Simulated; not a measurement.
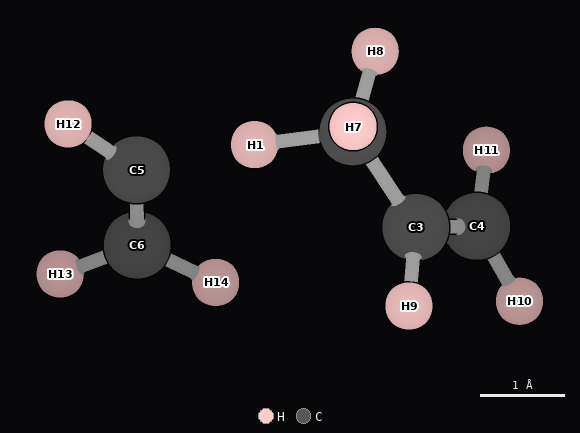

C5H9 (multiplicity 2), before the saddle-point search. The picture is a ball-and-stick view, seen from a free direction.

The reaction that was planned forms H1–C5 and breaks H1–C2 (atoms numbered from 1 in input order).

Computed with UKS PBE0-D4/def2-TZVP.

Input
```yaml
crystal:
  periodic: [false, false, false]
  atoms:
    - {symbol: H, position_ang: [0.882913, 0.541258, 0.369949]}
    - {symbol: C, position_ang: [1.243230, -0.543538, -0.051356]}
    - {symbol: C, position_ang: [0.075791, -1.435511, -0.101802]}
    - {symbol: C, position_ang: [-0.613877, -1.750745, -1.208650]}
    - {symbol: C, position_ang: [0.237635, 1.859466, 0.814032]}
    - {symbol: C, position_ang: [-1.071408, 1.838184, 0.664385]}
    - {symbol: H, position_ang: [2.014061, -0.851169, 0.669493]}
    - {symbol: H, position_ang: [1.684706, -0.327137, -1.034413]}
    - {symbol: H, position_ang: [-0.268973, -1.840484, 0.858398]}
    - {symbol: H, position_ang: [-1.492167, -2.400039, -1.168598]}
    - {symbol: H, position_ang: [-0.315681, -1.374392, -2.192759]}
    - {symbol: H, position_ang: [0.913032, 2.634064, 1.188792]}
    - {symbol: H, position_ang: [-1.706364, 2.695641, 0.931333]}
    - {symbol: H, position_ang: [-1.583100, 0.954204, 0.261195]}
basis:
  gaussian: {orbitals: def2-TZVP}
magnetization: {spin_polarized: true, initial_magnetization: 1}
hamiltonian: {xc: pbe0, dispersion: d4}
saddle:
  f_tol: 0.01
  max_steps: 150
  mode_guess:
    - [-0.2885, 0.6534, 0.2061]
    - [-0.0136, -0.1352, -0.0433]
    - [0.0260, 0.0228, 0.0193]
    - [-0.0183, 0.0212, -0.0107]
    - [0.1918, -0.4658, -0.1613]
    - [0.1112, -0.0895, -0.0236]
    - [-0.0491, 0.1380, 0.0937]
    - [-0.0382, 0.0889, 0.0037]
    - [0.0203, 0.0048, 0.0078]
    - [-0.0048, 0.0073, 0.0019]
    - [-0.0063, 0.0072, -0.0084]
    - [-0.0669, -0.2031, -0.0777]
    - [0.1701, -0.0398, -0.0008]
    - [-0.0337, -0.0101, -0.0068]
```

Q: What does the optimiser find from here?

A: H12 moves most after the best rigid fit: 0.029 Å. Largest moves by element: H 0.029 Å, C 0.012 Å. Among the contacts that change: C4–H10 1.093 → 1.083 Å, C5–C6 1.318 → 1.309 Å, C2–H7 1.099 → 1.091 Å, C3–C4 1.342 → 1.334 Å. The search converged after 8 steps with a largest force component of 0.0017 eV/Å and a curvature of −7.74 eV/Å² along the mode that it followed.

Final geometry:

```xyz
14

H     0.8624    0.5445    0.3668
C     1.2309   -0.5422   -0.0514
C     0.0727   -1.4369   -0.1029
C    -0.6020   -1.7539   -1.2088
C     0.2362    1.8518    0.8057
C    -1.0659    1.8405    0.6717
H     1.9943   -0.8386    0.6690
H     1.6676   -0.3259   -1.0267
H    -0.2710   -1.8391    0.8482
H    -1.4693   -2.4024   -1.1774
H    -0.3000   -1.3781   -2.1816
H     0.9149    2.6161    1.1661
H    -1.6857    2.6967    0.9395
H    -1.5854    0.9673    0.2819
```

The run behind this (14 atoms in its input) needed 4.4 min on one NVIDIA H100 GPU, with 2 threads (processor not recorded). The GPU was shared, and the program was a development build.
